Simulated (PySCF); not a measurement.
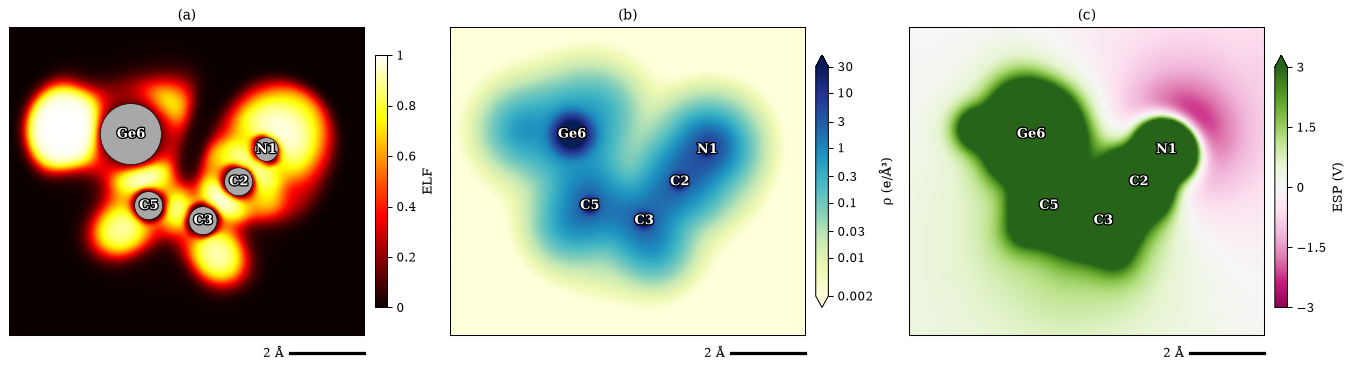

Figure. C4H6ClGeN. (a) electron localisation function; (b) electron density; (c) electrostatic potential on the plane of atoms C3, C5 and Ge6. Grey discs cover the atomic cores in the ELF map.

Geometry: GFN2-xTB.

Computed with PBE0/def2-SVPD, SCF density, gas phase (PySCF).

```yaml
atoms:
  - { symbol: N, position_ang: [-0.1959, 2.5023, -1.1715] }
  - { symbol: C, position_ang: [-0.6670, 1.5039, -0.8659] }
  - { symbol: C, position_ang: [-1.2121, 0.2512, -0.4818] }
  - { symbol: C, position_ang: [-1.0949, -0.1527, 0.9598] }
  - { symbol: C, position_ang: [-0.2309, -0.8250, -0.0580] }
  - { symbol: Ge, position_ang: [1.7136, -0.4564, -0.1358] }
  - { symbol: Cl, position_ang: [2.2667, 0.6555, 1.5488] }
  - { symbol: H, position_ang: [-2.0988, -0.0370, -1.0361] }
  - { symbol: H, position_ang: [-0.6282, 0.5530, 1.6342] }
  - { symbol: H, position_ang: [-1.9182, -0.7004, 1.3955] }
  - { symbol: H, position_ang: [-0.5156, -1.8340, -0.3326] }
  - { symbol: H, position_ang: [2.4634, -1.7707, -0.1058] }
  - { symbol: H, position_ang: [2.1135, 0.3107, -1.3686] }
```

Question: What does the map show?

Answer: Atoms in the plane: N, C and Ge.
C–N (1.15 Å): the density is about 3.6 e/Å³ at the midpoint; the ELF peaks at about 0.85 between the atoms; a multiple bond.
C–C (1.42 Å): ρ is about 1.9 e/Å³ halfway; the ELF peaks at about 0.95 between the atoms, as expected for a covalent bond.
C–Ge (1.98 Å): the density is about 0.85 e/Å³ at the midpoint; the ELF peaks at about 0.95 in the valence shell of C, 0.7 Å from its nucleus, and is about 0.70 at the midpoint.
C–C (1.52 Å): the density is about 1.5 e/Å³ at the midpoint; the ELF peaks at about 0.85 between the atoms; localised, covalent bonding.
The ELF also peaks beside N1, away from the bonds: lone-pair regions.
Outside the dense part of the molecule the potential is most negative (−2.2 V) near N1.

Timing: the TDDFT PBE0/def2-SVPD run behind this (13 atoms in its input) needed 2.1 min of wall time on one thread (processor not recorded).
